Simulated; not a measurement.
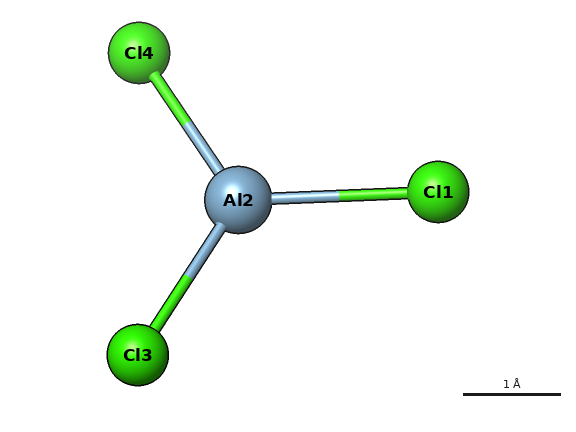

Atoms carry their numbers in the input. Computed geometry: PBE0-D4/def2-TZVP optimisation. No frequency run is at hand to confirm it as a minimum.

Which atoms are bonded, and how long are the bonds?

```json
{"bond": "Cl1–Al2", "length (Å)": "2.069"}
{"bond": "Al2–Cl3", "length (Å)": "2.069"}
{"bond": "Al2–Cl4", "length (Å)": "2.069"}
```

A run of the PBE0-D4/def2-TZVP relaxation behind this (4 atoms in its input) took 8.5 s on 4 threads of Arm Neoverse V2. The host was shared, and the program was a development build.
